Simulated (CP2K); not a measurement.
**[HO2]− (hydroperoxide(1-)) at HF/3-21G**

Aim: the energy change on altering one bond length of [HO2]− (hydroperoxide(1-)) at HF/3-21G, from 2 runs. 

The calculation is run with CP2K 2026.2.

5 further runs of the same task are left out: 3 that didn't finish, 2 set aside as unsound or not needed.

## (1) The molecule

[HO2]− has 3 atoms, charge -1, and is taken as a singlet. SMILES: `[O-]O`. Geometry: relaxed at PBE0-D4/def2-TZVPD.

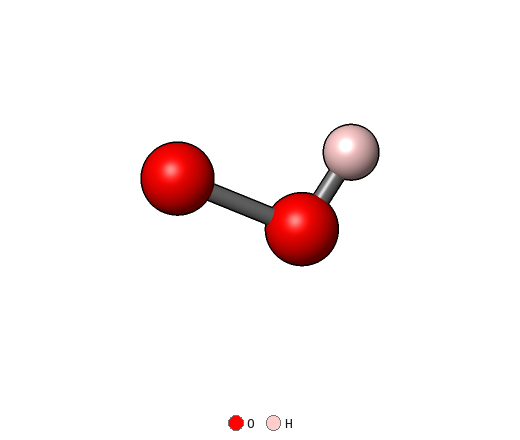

The structure, seen from a chosen angle (oxygen red, hydrogen pink).

## (2) The energy at HF/3-21G

Contents of mol.inp:

```
&GLOBAL
  PROJECT mol
  RUN_TYPE ENERGY
  PRINT_LEVEL MEDIUM
&END GLOBAL
&FORCE_EVAL
  METHOD Quickstep
  &DFT
    BASIS_SET_FILE_NAME ./3_21g.basis
    POTENTIAL_FILE_NAME POTENTIAL
    CHARGE -1
    MULTIPLICITY 1
    ! Quickstep
    &QS
      METHOD GAPW
      EPS_DEFAULT 1.0E-10
    &END QS
    &MGRID
      CUTOFF 280
      REL_CUTOFF 50
      NGRIDS 4
    &END MGRID
    ! cluster boundary conditions
    &POISSON
      PERIODIC NONE
      POISSON_SOLVER WAVELET
    &END POISSON
    &SCF
      SCF_GUESS ATOMIC
      EPS_SCF 1.0E-07
      MAX_SCF 80
      ADDED_MOS 3
      &DIAGONALIZATION
        ALGORITHM STANDARD
      &END DIAGONALIZATION
      &MIXING
        METHOD DIRECT_P_MIXING
        ALPHA 0.4
      &END MIXING
    &END SCF
    &XC
      &XC_FUNCTIONAL NONE
      &END XC_FUNCTIONAL
      ! exact exchange
      &HF
        FRACTION 1
        &SCREENING
          EPS_SCHWARZ 1.0E-10
          SCREEN_ON_INITIAL_P F
        &END SCREENING
        &INTERACTION_POTENTIAL
          POTENTIAL_TYPE COULOMB
        &END INTERACTION_POTENTIAL
        &MEMORY
          MAX_MEMORY 1050
        &END MEMORY
      &END HF
    &END XC
    ! extra output
    &PRINT
      &MOMENTS
        PERIODIC F
        REFERENCE COM
        MAX_MOMENT 1
      &END MOMENTS
      &MO ON
        ENERGIES T
        OCCUPATION_NUMBERS T
        NDIGITS 6
        &EACH
          QS_SCF 0
        &END EACH
        ADD_LAST NUMERIC
      &END MO
      &LOWDIN ON
      &END LOWDIN
      &HIRSHFELD OFF
      &END HIRSHFELD
    &END PRINT
  &END DFT
  &SUBSYS
    &CELL
      ABC [angstrom] 11.6 11.6 11.6
      PERIODIC NONE
    &END CELL
    &COORD
      SCALED T
      O    0.45871595   0.56919440   0.48954828
      O    0.46867284   0.44234353   0.48093448
      H    0.54128405   0.43080560   0.51906552
    &END COORD
    &KIND O
      BASIS_SET 3-21G
      POTENTIAL ALL
      LEBEDEV_GRID 194
      RADIAL_GRID 100
    &END KIND
    &KIND H
      BASIS_SET 3-21G
      POTENTIAL ALL
      LEBEDEV_GRID 194
      RADIAL_GRID 100
    &END KIND
  &END SUBSYS
&END FORCE_EVAL
```

On the command line:

```console
$ OMP_NUM_THREADS=1 cp2k.psmp mol.inp > mol.out
```

The log of the run:

```text
CP2K| version string:                                       CP2K version 2026.2
[...]
 GLOBAL| Method name                                                        CP2K
[...]
 GLOBAL| Run type                                                         ENERGY
[...]
 DFT| Spin restricted Kohn-Sham (RKS) calculation                            RKS
 DFT| Multiplicity                                                             1
[...]
 DFT| Charge                                                                  -1
[...]
 QS| Method:                                                                GAPW
[...]
 QS| Density cutoff [a.u.]:                                                140.0
[...]
 QS| Relative density cutoff [a.u.]:                                        25.0
[...]
                             - Atoms:                                          3
[...]
                             - Spherical basis functions:                     20
[...]
 Number of electrons:                                                         18
[...]
     1 P_Mix/Diag. 0.40E+00    2.5     0.45948185      -154.1347398053 -1.54E+02
[...]
    18 DIIS/Diag.  0.29E-06    0.8     0.00000009      -149.2915219674 -3.98E-13
  *** SCF run converged in    18 steps ***
[...]
  Overlap energy of the core charge distribution:               0.00000005163143
  Self energy of the core charge distribution:               -147.23071441460647
  Core Hamiltonian energy:                                    -11.47794300210714
  Hartree energy:                                              40.80381440626647
  Exchange-correlation energy:                                  0.00000000000000
  Hartree-Fock Exchange energy:                               -17.11896708629018
[...]
                     Mulliken Population Analysis
 #  Atom  Element  Kind  Atomic population                           Net charge
       1     O        1          8.632636                             -0.632636
       2     O        1          8.633544                             -0.633544
       3     H        2          0.733820                              0.266180
 # Total charge                             18.000000                 -1.000000
[...]
  Dipole moment [Debye]
    X=  0.1511447E+01 Y= -0.1364323E+01 Z=  0.6694980E+00  Total=      2.1433798
 ENERGY| Total FORCE_EVAL ( QS ) energy [hartree]           -149.291521967374138
[...]
```

Run time: 22 s. Hardware: 1 thread of Intel Xeon Platinum 8488C (Sapphire Rapids), shared host; peak memory 0.75 GiB.

## (3) The distorted shape

Contents of mol.inp:

```
&GLOBAL
 PROJECT mol
 RUN_TYPE ENERGY
 PRINT_LEVEL MEDIUM
&END GLOBAL
&FORCE_EVAL
 METHOD Quickstep
 &DFT
  BASIS_SET_FILE_NAME ./3_21g.basis
  POTENTIAL_FILE_NAME POTENTIAL
  CHARGE -1
  &QS
   METHOD GAPW
   EPS_DEFAULT 1.0E-10
  &END QS
  ! real-space grids
  &MGRID
   CUTOFF 280
   REL_CUTOFF 50
   NGRIDS 4
  &END MGRID
  &POISSON
   PERIODIC NONE
   POISSON_SOLVER WAVELET
  &END POISSON
  ! SCF settings
  &SCF
   SCF_GUESS ATOMIC
   EPS_SCF 1.0E-07
   MAX_SCF 150
   ADDED_MOS 5
   &DIAGONALIZATION
    ALGORITHM STANDARD
   &END DIAGONALIZATION
   &MIXING
    METHOD DIRECT_P_MIXING
    ALPHA 0.4
   &END MIXING
  &END SCF
  &XC
   &XC_FUNCTIONAL NONE
   &END XC_FUNCTIONAL
   &HF
    FRACTION 1
    &SCREENING
     EPS_SCHWARZ 1.0E-10
    &END SCREENING
    &MEMORY
     MAX_MEMORY 1050
    &END MEMORY
   &END HF
  &END XC
  &PRINT
   &MOMENTS
    PERIODIC F
    REFERENCE COM
    MAX_MOMENT 1
   &END MOMENTS
   &MO ON
    ENERGIES T
    OCCUPATION_NUMBERS T
    NDIGITS 6
    &EACH
     QS_SCF 0
    &END EACH
    ADD_LAST NUMERIC
   &END MO
   &LOWDIN ON
   &END LOWDIN
   &HIRSHFELD OFF
   &END HIRSHFELD
  &END PRINT
 &END DFT
 ! atoms, cell and kinds
 &SUBSYS
  &CELL
   ABC 12 12 12
   PERIODIC NONE
  &END CELL
  &COORD
   SCALED T
   O    0.45864829   0.58528183   0.49239475
   O    0.47116088   0.42587150   0.48157000
   H    0.54135171   0.41471817   0.51843000
  &END COORD
  &KIND O
   BASIS_SET 3-21G
   POTENTIAL ALL
   LEBEDEV_GRID 194
   RADIAL_GRID 100
  &END KIND
  &KIND H
   BASIS_SET 3-21G
   POTENTIAL ALL
   LEBEDEV_GRID 194
   RADIAL_GRID 100
  &END KIND
 &END SUBSYS
&END FORCE_EVAL
```

On the command line:

```console
$ OMP_NUM_THREADS=1 cp2k.psmp -i mol.inp > mol.out 2>&1
```

The log of the run:

```text
CP2K| version string:                                       CP2K version 2026.2
[...]
 GLOBAL| Method name                                                        CP2K
[...]
 GLOBAL| Run type                                                         ENERGY
[...]
 DFT| Spin restricted Kohn-Sham (RKS) calculation                            RKS
 DFT| Multiplicity                                                             1
[...]
 DFT| Charge                                                                  -1
[...]
 QS| Method:                                                                GAPW
[...]
 QS| Density cutoff [a.u.]:                                                140.0
[...]
 QS| Relative density cutoff [a.u.]:                                        25.0
[...]
                             - Atoms:                                          3
[...]
                             - Spherical basis functions:                     20
[...]
 Number of electrons:                                                         18
[...]
     1 P_Mix/Diag. 0.40E+00    2.7     0.44279882      -153.7092590472 -1.54E+02
[...]
    25 DIIS/Diag.  0.16E-06    1.1     0.00000007      -149.2550061917  5.68E-14
  *** SCF run converged in    25 steps ***
[...]
  Overlap energy of the core charge distribution:               0.00000005163158
  Self energy of the core charge distribution:               -147.23071441460647
  Core Hamiltonian energy:                                    -11.80631394917587
  Hartree energy:                                              41.13649918213108
  Exchange-correlation energy:                                  0.00000000000000
  Hartree-Fock Exchange energy:                               -17.00874882771572
[...]
                     Mulliken Population Analysis
 #  Atom  Element  Kind  Atomic population                           Net charge
       1     O        1          8.435476                             -0.435476
       2     O        1          8.794241                             -0.794241
       3     H        2          0.770283                              0.229717
 # Total charge                             18.000000                 -1.000000
[...]
  Dipole moment [Debye]
    X=  0.1283977E+01 Y=  0.1199585E+00 Z=  0.7100690E+00  Total=      1.4721361
 ENERGY| Total FORCE_EVAL ( QS ) energy [hartree]           -149.255006191702506
[...]
```

Run time: 37 s. Hardware: 1 thread of Intel Xeon Platinum 8488C (Sapphire Rapids), shared host; peak memory 0.79 GiB.

## (4) What came out

Level: HF/3-21G.

| quantity | value |
| --- | --- |
| first shape: total energy | -149.29152 Eh |
| first shape: HOMO energy | -0.58 eV |
| first shape: LUMO energy | 15.14 eV |
| first shape: HOMO–LUMO gap (to an unbound level, set by the basis) | 15.72 eV |
| distorted shape: total energy | -149.25501 Eh |
| distorted shape: HOMO energy | -2.61 eV |
| distorted shape: LUMO energy | 12.78 eV |
| distorted shape: HOMO–LUMO gap (to an unbound level, set by the basis) | 15.38 eV |
| energy change with the O1–O2 bond stretched from 1.479 to 1.923 Å | 0.994 eV |

**Reading.** With the O1–O2 bond stretched from 1.479 to 1.923 Å the energy rises by 0.99 eV (95.9 kJ/mol). The first shape isn't relaxed at this level, so the change isn't measured from a minimum.
